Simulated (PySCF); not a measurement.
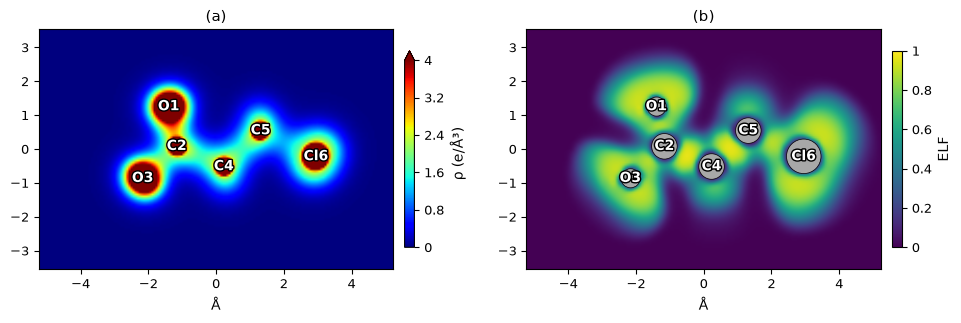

Figure 1: C3H5ClO2 (SMILES O=C(O)CCCl). (a) total electron density; (b) electron localisation function on the plane of atoms O3, C2 and C4. Grey discs cover the atomic cores in the ELF map.

Geometry: B3LYP-D3(BJ)/def2-SVP.

Theory: PBE0/pcSseg-1, SCF density, gas phase, non-relativistic (PySCF 2.14.0).

```xyz
11

O     1.1551   -1.4916   -0.5481
C     1.1573   -0.3630   -0.1456
O     2.3216    0.3282    0.0888
C    -0.0884    0.4076    0.2373
C    -1.3576   -0.3954    0.0165
Cl   -2.8110    0.5657    0.4848
H     2.5566    0.8781   -0.6719
H    -0.1135    1.3502   -0.3364
H     0.0120    0.7122    1.2924
H    -1.4749   -0.6797   -1.0369
H    -1.3572   -1.3123    0.6191
```

Interpret the plot.

Answer. Atoms in the plane: O, C and Cl.
C–O (1.20 Å): the density is about 3.4 e/Å³ at the midpoint; the ELF peaks at about 0.85 between the atoms: a short, multiple covalent bond.
C–C (1.51 Å): the density is about 1.7 e/Å³ at the midpoint; the ELF peaks at about 0.95 between the atoms; localised, covalent bonding.
C–Cl (1.80 Å): the density is about 1.3 e/Å³ at the midpoint; the ELF peaks at about 0.90 between the atoms (a covalent bond).
C–O (1.37 Å): ρ at the midpoint is about 2.3 e/Å³, with its minimum of 2 e/Å³ about 0.5 Å from C; the ELF peaks at about 0.90 between the atoms, as expected for a polar covalent bond.
The ELF also peaks beside O3, Cl6 and O1, away from the bonds: lone-pair regions.

Time and hardware: the PBE0/pcSseg-1 NMR shielding run behind this (11 atoms in its input) needed 13 s of wall time on one thread of Arm Neoverse V1, with a peak memory of 0.68 GiB. The host was shared with other jobs.
